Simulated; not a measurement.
# 1T-HfS2 bilayer (AB) in a perpendicular field

Aim: how the 1T-HfS2 bilayer (AB) screens a field along its normal, and what the field does to its bands. A positive field points along +c.

Program: an electronic-structure code. Level of theory: plane-wave DFT, PBE-D3(BJ), built-in PAW. Results are calculated unless marked as measured.

### Step 1. The structure

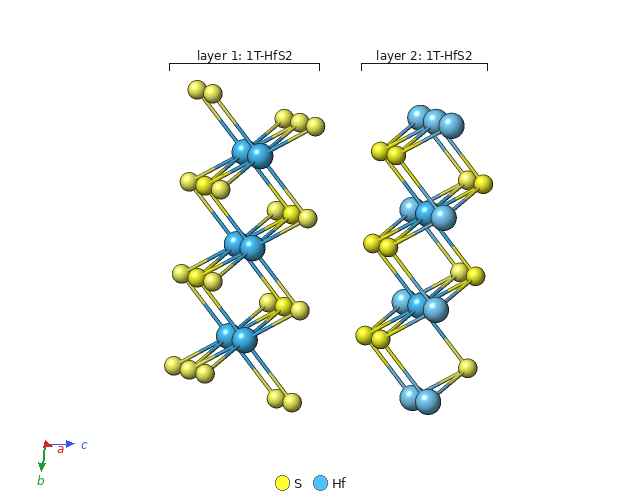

Start, viewed from the side, with the c axis across the page; sulfur yellow, hafnium blue. 1×2×1 cells are drawn. Some periodic images of atoms are drawn too.

The cell holds 6 atoms: 4 S and 2 Hf. Its edges and angles: a = 3.640 Å, b = 3.640 Å, c = 49.824 Å, α = 90.0°, β = 90.0°, γ = 120.0°. Regions: layer 1: 1T-HfS2, 3 atoms (2 S and 1 Hf); layer 2: 1T-HfS2, 3 atoms (2 S and 1 Hf). Vacuum lies along c.

### Step 2. Relaxation

The starting cell is a guess, so the in-plane lattice and the atoms are relaxed first, with the slab cut off from its images along the normal.

Input file input.yaml:

```yaml
crystal:
  lattice:
    - [3.64, 0.0, 0.0]
    - [-1.82, 3.1523324698, 0.0]
    - [0.0, 0.0, 49.824318383]
  atoms:
    - { symbol: S, position: [0.6666666667, 0.3333333333, 0.4054245127] }
    - { symbol: Hf, position: [0.0, 0.0, 0.437659366] }
    - { symbol: S, position: [0.3333333333, 0.6666666667, 0.4698942194] }
    - { symbol: S, position: [0.0, 0.0, 0.5301057806] }
    - { symbol: Hf, position: [0.3333333333, 0.6666666667, 0.562340634] }
    - { symbol: S, position: [0.6666666667, 0.3333333333, 0.5945754873] }
  periodic: [true, true, false]
kpoints:
  mp_grid: { grid: [12, 12, 1] }
hamiltonian:
  xc: pbe
  dispersion: d3bj
scf:
  occupations: { method: fermi_dirac, width: 0.05 }
  convergence: { dr2_threshold: 1.0e-09 }
relax:
  f_tol: 0.004
  max_steps: 90
  cell: {}
output:
  write_potential: true
  write_density: true
  volumetric_format: npy
```

Run with:

```sh
$ dft run input.yaml --threads 4 --pin off --max-ram 8192MiB --backend cpu --events-out ev --progress --plain --runs-dir out
```

Numbers of over 12 decimals in the logs are rounded to 6 here.

The program printed:

```text
Warning: relax.cell: scf.convergence.dr2_threshold = 1e-9 eV is looser than the 1.59022901987e-10 eV advised for a relaxation that steers and ends on the stress (1e-10 eV for each atom of the cell: 6, times the square of relax.cell.stress_2d_tol = 0.05 N/m over 19.4 Å (the atoms' height at the walk's start and 5 Å past either face), 2.574e-2 GPa, over a crystal's default 0.05). What an SCF threshold leaves in a stress goes as its square root, and in the free energy as the threshold itself, and one threshold admits the most on a small cell: [figures from the program's tests cut] Set scf.convergence.dr2_threshold to 1.59022901987e-10 eV or tighter. [rest of the remark cut]
Engine: dft, aarch64-unknown-linux-gnu
Pseudopotentials: kind: paw
Pseudopotential: S, paw, valence charge 6, recommended cutoff 420 eV (normal), S.paw
Pseudopotential: Hf, paw, valence charge 26, recommended cutoff 420 eV (normal), Hf.paw
Functional definition: PBE
  parameter kappa = 0.804
  parameter beta = 0.066725
  exchange = pbe_x(kappa = kappa, mu = beta*pi^2/3)
  correlation = pbe_c(beta = beta)
Crystal: 6 atoms, lattice volume = 571.709 Å³
Basis set: ecut = 420 eV, 11003 PW (Γ), exchange–correlation on 50×50×720 points (8 copies of the dense FFT grid, shifted against one another)
Bands: 46, of which v1, the nominal top of the filled ones, is band 38 counted from 1 (37 counted from 0)
Symmetry: 12 space group operations
Space group: P-3m1 (ITA 164), of the structure as read, at distance tolerance 8.3e-5 Å
k-points: 19 of 144
Non-local potential: S, projectors of the file, l = 0: 2, l = 1: 2, l = 2: 2
Non-local potential: Hf, projectors of the file, l = 0: 3, l = 1: 2, l = 2: 2, l = 3: 3
PAW form: soft (Blöchl's): semilocal exchange-correlation on the pseudo side does not see the compensation charge
PAW one-centre angular grid: S, 110 points (default); XC on 64 Gauss nodes
PAW one-centre angular grid: Hf, 590 points (default); XC on 64 Gauss nodes
Initial density: superposition of atomic densities (neutral atoms: chi_scale 0, normalization atom), corrected by the library's trained network
Initial wavefunctions: pseudopotential atomic-orbital guess
Functional: x = pbe(κ = 0.804, μ = 0.219515), c = pbe(β = 0.066725)
SCF iter   1: F=—  HF=-35061.404256 eV  |F-HF|=—  |Δ(HF+E_count)|=         —  Δρ=7.42e-4  dr2=3.81e-3  ethr=1.77e-3  ⟨swp⟩=10.4  Hψ=4835  notcnv=0  defer=5
preconditioner: auto → Resta (q_TF=auto, 1.949 Å⁻¹)  ε∞=2.1  [insulator: Δε(μ)=0.696 eV  Ē_g=11.510 eV  σ=0.050 eV  W_gap=1.00  n_scr=30 (ndim 8)  ℏωp=12.0 eV  f_vac=0.743  D(μ)=0.00/eV (n_scr^D=0)  ε∞_Penn≈2.1  vacuum switching on, ρ_ref=9.6e-3 e/Å³]
SCF iter   2: F=—  HF=-35061.406200 eV  |F-HF|=—  |Δ(HF+E_count)|=   1.94e-3  Δρ=4.24e-4  dr2=1.24e-3  ethr=5.02e-6  ⟨swp⟩=4.2  Hψ=2862  notcnv=0  defer=41
SCF iter   3: F=—  HF=-35061.406829 eV  |F-HF|=—  |Δ(HF+E_count)|=   6.30e-4  Δρ=2.65e-4  dr2=2.09e-3  ethr=1.63e-6  ⟨swp⟩=3.0  Hψ=1401  notcnv=0  defer=41
SCF iter   4: F=—  HF=-35061.406850 eV  |F-HF|=—  |Δ(HF+E_count)|=   2.04e-5  Δρ=1.02e-4  dr2=1.04e-4  ethr=1.63e-6  ⟨swp⟩=2.5  Hψ=1086  notcnv=0  defer=41
SCF iter   5: F=—  HF=-35061.406956 eV  |F-HF|=—  |Δ(HF+E_count)|=   1.07e-4  Δρ=4.02e-5  dr2=1.34e-5  ethr=1.37e-7  ⟨swp⟩=3.1  Hψ=1544  notcnv=0  defer=41
SCF iter   6: F=—  HF=-35061.407085 eV  |F-HF|=—  |Δ(HF+E_count)|=   1.28e-4  Δρ=1.26e-5  dr2=6.48e-7  ethr=1.77e-8  ⟨swp⟩=3.2  Hψ=1723  notcnv=0  defer=41
SCF iter   7: F=—  HF=-35061.407138 eV  |F-HF|=—  |Δ(HF+E_count)|=   5.34e-5  Δρ=6.08e-6  dr2=1.52e-7  ethr=8.53e-10  ⟨swp⟩=3.1  Hψ=2025  notcnv=0  defer=41
SCF iter   8: F=—  HF=-35061.407138 eV  |F-HF|=—  |Δ(HF+E_count)|=   1.18e-7  Δρ=2.11e-6  dr2=1.63e-8  ethr=2.00e-10  ⟨swp⟩=3.1  Hψ=1863  notcnv=0  defer=41
SCF iter   9: F=—  HF=-35061.407138 eV  |F-HF|=—  |Δ(HF+E_count)|=   8.89e-8  Δρ=7.01e-7  dr2=1.80e-9  ethr=2.15e-11  ⟨swp⟩=3.3  Hψ=1998  notcnv=0  defer=41
SCF iter  10: F=-35061.407138 eV  HF=-35061.407138 eV  |F-HF|=2.91e-11  |Δ(HF+E_count)|=   4.21e-9  Δρ=8.83e-8  dr2=4.46e-11  ethr=1.32e-12  ⟨swp⟩=11.3  Hψ=7103  notcnv=0
SCF 1 converged in 10 iterations: F = -35061.407138 eV  dr2 = 4.46e-11
  greatest PAW one-centre occupation: 0.999 electrons in one spin orbital (limit 2), on the Hf atom at site 4 (counted from 0), in its partial waves of l = 0
relax step   1: F+E_penalty+E_count = -35061.40713796 eV  Δ(F+E_penalty+E_count) = +0.000e0 eV  max|allowed force component| = 1.767e0 eV/Å  Δτ_max = 0.0000 Å  P = -8.220 N/m  Ω = 571.709 Å³  fix = [c, alpha, beta]  reactions: c -0.000 N/m  (10 SCF iters, accepted)
Crystal: 6 atoms, lattice volume = 564.874 Å³
Basis set: ecut = 420 eV, 10895 PW (Γ), exchange–correlation on 50×50×720 points (8 copies of the dense FFT grid, shifted against one another)
Initial density: handed on by an earlier stage of this run
Initial wavefunctions: those handed on with the density
iter 1 solved again at ethr=7.32e-4 eV; its pass at ethr=3.10e-3 eV (dr2=5.56e-1 eV) is discarded
SCF iter   1: F=—  HF=-35062.103749 eV  |F-HF|=—  |Δ(HF+E_count)|=         —  Δρ=5.58e-3  dr2=6.69e-1  ethr=7.32e-4  ⟨swp⟩=2.4  Hψ=5914  notcnv=0
eigensolver tolerance schedule calibrated: the retry pair's looser diagonalisation under-reported the residual by θ = 0.17 (0.27/decade); ethr = c·dr2/N_el runs at the constant in force after the calibration composes with the one it found (an armed cap, an earlier calibration), c = 1.4e-2
preconditioner: auto → Resta (q_TF=auto, 1.953 Å⁻¹)  ε∞=2.1  [insulator: Δε(μ)=1.113 eV  Ē_g=11.753 eV  σ=0.050 eV  W_gap=1.00  n_scr=30 (ndim 8)  ℏωp=12.1 eV  f_vac=0.751  D(μ)=0.00/eV (n_scr^D=0)  ε∞_Penn≈2.1  vacuum switching on, ρ_ref=1.0e-2 e/Å³]
SCF iter   2: F=—  HF=-35061.972908 eV  |F-HF|=—  |Δ(HF+E_count)|=   1.31e-1  Δρ=2.65e-3  dr2=8.37e-2  ethr=1.21e-4  ⟨swp⟩=6.1  Hψ=2874  notcnv=0
SCF iter   3: F=—  HF=-35061.952572 eV  |F-HF|=—  |Δ(HF+E_count)|=   2.03e-2  Δρ=1.07e-3  dr2=7.09e-3  ethr=1.51e-5  ⟨swp⟩=3.7  Hψ=2514  notcnv=0  defer=3
SCF iter   4: F=—  HF=-35061.951378 eV  |F-HF|=—  |Δ(HF+E_count)|=   1.19e-3  Δρ=3.81e-4  dr2=1.19e-3  ethr=1.28e-6  ⟨swp⟩=3.1  Hψ=2071  notcnv=0  defer=3
SCF iter   5: F=—  HF=-35061.951260 eV  |F-HF|=—  |Δ(HF+E_count)|=   1.18e-4  Δρ=1.68e-4  dr2=6.43e-4  ethr=2.15e-7  ⟨swp⟩=3.8  Hψ=2038  notcnv=0  defer=3
SCF iter   6: F=—  HF=-35061.951231 eV  |F-HF|=—  |Δ(HF+E_count)|=   2.90e-5  Δρ=8.20e-5  dr2=8.28e-5  ethr=1.16e-7  ⟨swp⟩=3.8  Hψ=1900  notcnv=0  defer=3
SCF iter   7: F=—  HF=-35061.951217 eV  |F-HF|=—  |Δ(HF+E_count)|=   1.39e-5  Δρ=3.17e-5  dr2=6.91e-6  ethr=1.50e-8  ⟨swp⟩=3.7  Hψ=2087  notcnv=0  defer=3
[...]
SCF iter   4: F=—  HF=-35062.006593 eV  |F-HF|=—  |Δ(HF+E_count)|=   3.76e-3  Δρ=1.18e-3  dr2=1.21e-2  ethr=9.17e-5  ⟨swp⟩=2.3  Hψ=1304  notcnv=0  defer=36
SCF iter   5: F=—  HF=-35062.006003 eV  |F-HF|=—  |Δ(HF+E_count)|=   5.90e-4  Δρ=3.42e-4  dr2=5.90e-4  ethr=1.59e-5  ⟨swp⟩=2.9  Hψ=1510  notcnv=0  defer=36
SCF iter   6: F=—  HF=-35062.006170 eV  |F-HF|=—  |Δ(HF+E_count)|=   1.68e-4  Δρ=9.75e-5  dr2=8.14e-5  ethr=7.77e-7  ⟨swp⟩=3.1  Hψ=1961  notcnv=0  defer=36
SCF iter   7: F=—  HF=-35062.006239 eV  |F-HF|=—  |Δ(HF+E_count)|=   6.81e-5  Δρ=2.94e-5  dr2=2.78e-6  ethr=1.07e-7  ⟨swp⟩=2.9  Hψ=1914  notcnv=0  defer=36
SCF iter   8: F=—  HF=-35062.006290 eV  |F-HF|=—  |Δ(HF+E_count)|=   5.10e-5  Δρ=1.45e-5  dr2=1.40e-6  ethr=3.65e-9  ⟨swp⟩=3.5  Hψ=2127  notcnv=0  defer=36
SCF iter   9: F=—  HF=-35062.006289 eV  |F-HF|=—  |Δ(HF+E_count)|=   1.82e-7  Δρ=2.21e-6  dr2=2.80e-8  ethr=1.85e-9  ⟨swp⟩=3.1  Hψ=1754  notcnv=0  defer=36
SCF iter  10: F=—  HF=-35062.006289 eV  |F-HF|=—  |Δ(HF+E_count)|=   1.26e-8  Δρ=7.34e-7  dr2=3.15e-9  ethr=3.69e-11  ⟨swp⟩=3.4  Hψ=2124  notcnv=0  defer=36
SCF iter  11: F=—  HF=-35062.006289 eV  |F-HF|=—  |Δ(HF+E_count)|=   2.08e-9  Δρ=2.20e-7  dr2=1.35e-9  ethr=1.32e-12  ⟨swp⟩=12.1  Hψ=7383  notcnv=0
SCF iter  12: F=-35062.006289 eV  HF=-35062.006289 eV  |F-HF|=0.00e0  |Δ(HF+E_count)|=  6.55e-11  Δρ=1.32e-7  dr2=6.73e-10  ethr=1.32e-12  ⟨swp⟩=10.3  Hψ=5686  notcnv=0
SCF 3 converged in 12 iterations: F = -35062.006289 eV  dr2 = 6.73e-10
relax step   3: F+E_penalty+E_count = -35062.00628938 eV  Δ(F+E_penalty+E_count) = -5.501e-2 eV  max|allowed force component| = 6.505e-2 eV/Å  Δτ_max = 0.1930 Å  P = -0.443 N/m  Ω = 565.052 Å³  energy of the carried Pulay correction = +1.956e-4 eV  fix = [c, alpha, beta]  reactions: c -0.000 N/m  (12 SCF iters, accepted)
[...]
relax step   4: F+E_penalty+E_count = -35062.00695617 eV  Δ(F+E_penalty+E_count) = -6.668e-4 eV  max|allowed force component| = 6.117e-3 eV/Å  Δτ_max = 0.0224 Å  P = -0.083 N/m  Ω = 564.155 Å³  energy of the carried Pulay correction = +2.222e-4 eV  fix = [c, alpha, beta]  reactions: c -0.000 N/m  (10 SCF iters, accepted)
[...]
relax step   5: F+E_penalty+E_count = -35062.00706314 eV  Δ(F+E_penalty+E_count) = -1.070e-4 eV  max|allowed force component| = 9.321e-4 eV/Å  Δτ_max = 0.0072 Å  P = +0.021 N/m  Ω = 563.583 Å³  energy of the carried Pulay correction = +2.391e-4 eV  fix = [c, alpha, beta]  reactions: c +0.000 N/m  (9 SCF iters, accepted)
Initial wavefunctions: pseudopotential atomic-orbital guess (no wavefunctions were taken with the density)
iter 1 solved again at ethr=1.38e-7 eV; its pass at ethr=3.10e-3 eV (dr2=1.05e-4 eV) is discarded
SCF iter   1: F=—  HF=-35062.006595 eV  |F-HF|=—  |Δ(HF+E_count)|=         —  Δρ=6.33e-6  dr2=4.00e-8  ethr=1.38e-7  ⟨swp⟩=6.7  Hψ=9838  notcnv=0  defer=1
eigensolver tolerance schedule: the retry pair's looser diagonalisation over-reported the residual by 2616.89 of it (diagonalisation noise at 0.13 of the residual, at the tolerance the schedule requests for it); recorded, not acted on — ethr = c·dr2/N_el stays at c = 1.0e-1
preconditioner: auto → Resta (q_TF=auto, 1.954 Å⁻¹)  ε∞=2.1  [insulator: Δε(μ)=1.045 eV  Ē_g=11.711 eV  σ=0.050 eV  W_gap=1.00  n_scr=30 (ndim 8)  ℏωp=12.1 eV  f_vac=0.753  D(μ)=0.00/eV (n_scr^D=0)  ε∞_Penn≈2.1  vacuum switching on, ρ_ref=9.9e-3 e/Å³]
SCF iter   2: F=—  HF=-35062.006802 eV  |F-HF|=—  |Δ(HF+E_count)|=   2.07e-4  Δρ=3.99e-6  dr2=3.63e-8  ethr=5.27e-11  ⟨swp⟩=4.8  Hψ=3303  notcnv=0
SCF iter   3: F=—  HF=-35062.006802 eV  |F-HF|=—  |Δ(HF+E_count)|=  2.76e-10  Δρ=2.01e-6  dr2=6.38e-9  ethr=4.77e-11  ⟨swp⟩=2.1  Hψ=1573  notcnv=0
SCF iter   4: F=—  HF=-35062.006802 eV  |F-HF|=—  |Δ(HF+E_count)|=   7.49e-9  Δρ=8.46e-7  dr2=8.05e-9  ethr=8.39e-12  ⟨swp⟩=3.1  Hψ=1999  notcnv=0
SCF iter   5: F=-35062.006802 eV  HF=-35062.006802 eV  |F-HF|=4.22e-10  |Δ(HF+E_count)|=  2.76e-10  Δρ=2.95e-7  dr2=4.59e-10  ethr=1.32e-12  ⟨swp⟩=15.8  Hψ=8388  notcnv=0
SCF 6 converged in 5 iterations: F = -35062.006802 eV  dr2 = 4.59e-10
relax step   6: F+E_penalty+E_count = -35062.00680190 eV  Δ(F+E_penalty+E_count) = +2.612e-4 eV  max|allowed force component| = 9.959e-4 eV/Å  Δτ_max = 0.0000 Å  P = +0.024 N/m  Ω = 563.583 Å³  fix = [c, alpha, beta]  reactions: c +0.000 N/m  stress off target by 2.41e-2 N/m on what of the cell is left free  SCF on the basis re-selected at this cell (its energy is not comparable with the rows above)  (5 SCF iters)
basis re-selected at this cell: Δ(F+E_penalty+E_count) = +2.612e-4 eV, ΔP = +0.003 N/m vs the last step (what re-selecting the basis moved, of the pressure what is left beyond the Pulay correction that the steps carried, after the strain that the cell walked since its last selection, with what the two solves' SCF thresholds leave and, on support functions, any second-order correction that the steps lacked; it is no m [...]
SCF converged after 5 iterations
Free energy (F): -35062.006802 eV
Harris-Foulkes:  -35062.006802 eV  (|F-HF|=4.22e-10)
Internal energy: -35062.006800 eV  (E = F + TS)
E sigma→0 (E₀):  -35062.006801 eV
Entropy (-TS):   -0.000002 eV (-0.000 meV/atom)
Fermi energy:    -5.807726 eV
--- Per-component energies (eV) ---
  E_band       = -1579.331134
  E_kinetic    = 1269.038093
  E_local      = -425680.926177  (includes V_loc(G=0)·N_el)
  E_nonlocal   = -2373.626230
  E_hartree    = 211628.853620
  E_xc         = -988.284544
  E_vxc        = -881.660666  (∫ρ·V_xc dr)
  E_paw        = -16254.917331  (= ΣΔE_a)
  E_vpaw       = 2830.129155  (= ΣTr[D̂ρ^β])
  E_aug_tail   = 0.000004  (compensation charges beyond the density's cutoff)
  E_ewald      = 197339.513335
  E_disp       = -1.657571  (pairwise vdW)
  E_smearing   = -0.000002  (= −TS)
  E_closure    = -0.000000  (closes the sum)
  Σ components = -35062.006802   (vs F -35062.006802, Δ=0.00e0)
--- Forces (eV/Å), atoms counted from 1 ---
  atom   1  S     -0.00000000     0.00000000    -0.00012974
  atom   2  Hf    -0.00000000    -0.00000000     0.00072871
  atom   3  S      0.00000000    -0.00000000     0.00099588
  atom   4  S      0.00000000     0.00000000    -0.00099588
  atom   5  Hf    -0.00000000     0.00000000    -0.00072871
  atom   6  S     -0.00000000    -0.00000000     0.00012974
  max |Σ_I F_I| component: 1.85e-17 eV/Å
--- 2D stress c σ (N/m, compression-positive) ---
        0.024088      -0.000000      -0.000000
       -0.000000       0.024088       0.000000
       -0.000000       0.000000       0.000000
  P = ½ c Tr σ = 0.0241 N/m
--- Band table (eV; the first three rows and the last of 19) ---
  k-point 0: bands = [... 34 lower, -6.3844, -6.3844, -6.3128, -6.3128, -4.2910, -4.2910, -4.2749, -4.2749, ... 4 higher]
  k-point 1: bands = [... 34 lower, -6.8258, -6.6379, -6.5912, -6.5127, -4.2797, -4.2379, -4.0447, -4.0110, ... 4 higher]
  k-point 2: bands = [... 34 lower, -7.0554, -6.9804, -6.8939, -6.5875, -4.4816, -4.3678, -3.5285, -3.4805, ... 4 higher]
  k-point 18: bands = [... 34 lower, -8.2579, -8.2339, -7.9329, -7.9329, -3.5201, -3.5201, -2.8161, -2.7157, ... 4 higher]
  the weakly bound empty levels are not read free of the cell's end (no_gap_told)
--- Relaxed structure (5 steps of the walk, 5 accepted, 1 SCFs on fresh bases) ---
  F+E_penalty+E_count = -35062.00680190 eV   max|allowed force component| = 9.959e-4 eV/Å   (the final SCF, on the basis selected at the relaxed cell)
  cell:  # Å, volume = 563.5834 Å³
    - [3.614041, 0, 0]
    - [-1.807021, 3.129852, 0]
    - [0, 0, 49.824318383]
  atoms:
    - { symbol: S, position: [0.666667, 0.333333, 0.411224] }
    - { symbol: Hf, position: [-2.8383805483888036e-18, 0, 0.440461] }
    - { symbol: S, position: [0.333333, 0.666667, 0.469629] }
    - { symbol: S, position: [-2.685265562076267e-19, 0, 0.530371] }
    - { symbol: Hf, position: [0.333333, 0.666667, 0.559539] }
    - { symbol: S, position: [0.666667, 0.333333, 0.588776] }
```

The job ended after 2.1 min (4 threads of Arm Neoverse N1, shared host; peak memory 1.3 GiB; 8.2 min of CPU time).

The steps of the relaxation:

```tsv
step	energy less that of the first step (eV)	largest force component (eV/Å)	volume (Å³)
1	0.0000	1.7673	571.71
2	-0.5441	0.5524	564.87
3	-0.5992	0.0651	565.05
4	-0.5998	0.0061	564.15
5	-0.5999	0.0009	563.58
6*	-0.5997	0.0010	563.58
```

Relaxation steps marked * repeat the geometry before them on a plane-wave basis chosen anew for their cell, so energy and pressure can jump there.

The run keeps the 12 symmetry operations that it works with, so distortions that break them were not tested.

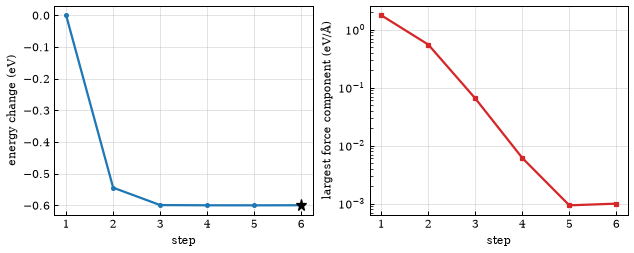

Energy and largest force along the relaxation. Stars mark steps on a basis chosen anew.

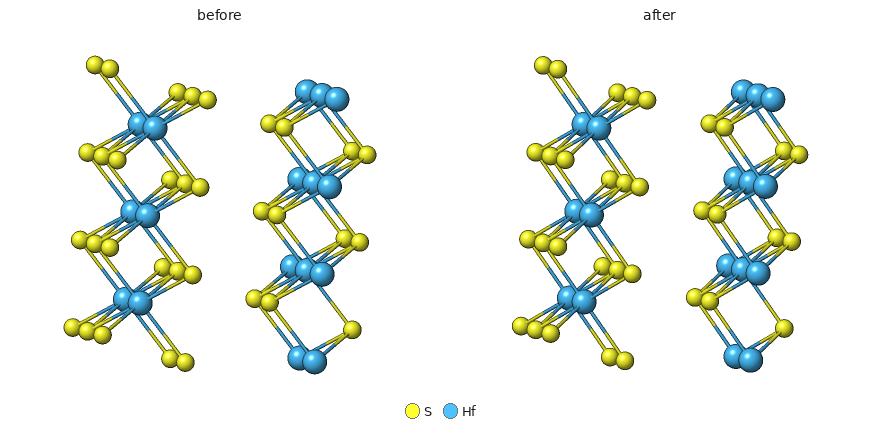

The structure before and after the relaxation, drawn at the same scale.

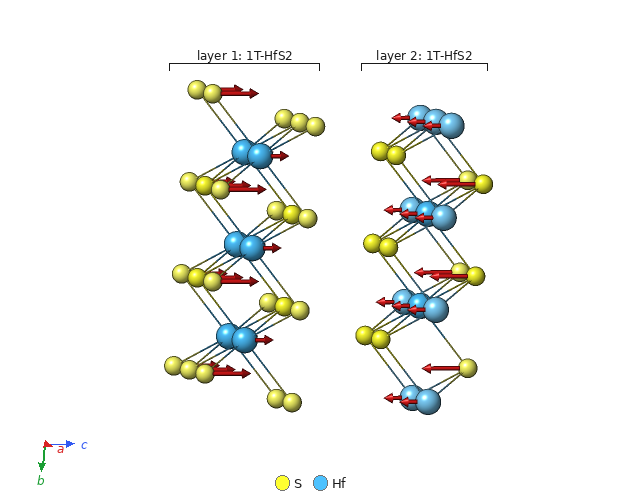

Displacements in the relaxation, exaggerated, measured against the changing cell; the longest in the cell stands for 0.29 Å. 1×2×1 cells are drawn. Some periodic images of atoms are drawn too.

```tsv
cell as run	before	after	change
a (Å)	3.640	3.614	-0.7 %
b (Å)	3.640	3.614	-0.7 %
```

The atoms that moved most (Å, along periodic axes as changes of fractional coordinates times the final cell, across vacuum about the mean position):

```tsv
atom	dx	dy	dz	length
S1	0.000	0.000	0.289	0.289
S6	0.000	0.000	-0.289	0.289
Hf2	0.000	0.000	0.140	0.140
Hf5	0.000	0.000	-0.140	0.140
S3	0.000	0.000	-0.013	0.013
S4	0.000	0.000	0.013	0.013
```

The relaxed structure:

```xyz
6
Lattice="3.6140 0.0000 0.0000 -1.8070 3.1299 0.0000 0.0000 0.0000 49.8243" Properties=species:S:1:pos:R:3
S     1.8070    1.0433   20.4890
Hf    0.0000    0.0000   21.9457
S     0.0000    2.0866   23.3990
S     0.0000    0.0000   26.4254
Hf    0.0000    2.0866   27.8786
S     1.8070    1.0433   29.3354
```

The lattice constant a goes from 3.640 to 3.614 Å.

(Part 1 of 3 ends here.)

[Logs are printed without paths, hosts, clocks, repeated set-up lines and the standing remarks that a program may print on its own settings, such as how far it seeks lower states.]

[Hosts, paths, dates, database ids (printed as entryN), source tags and the programs' standing remarks are cut or masked in the printed files.]

[Maps of the electrostatic potential energy from the program leave out the sawtooth potential of an applied field or a dipole correction, so their vacuum need not be flat; planar profiles and work functions include it.]
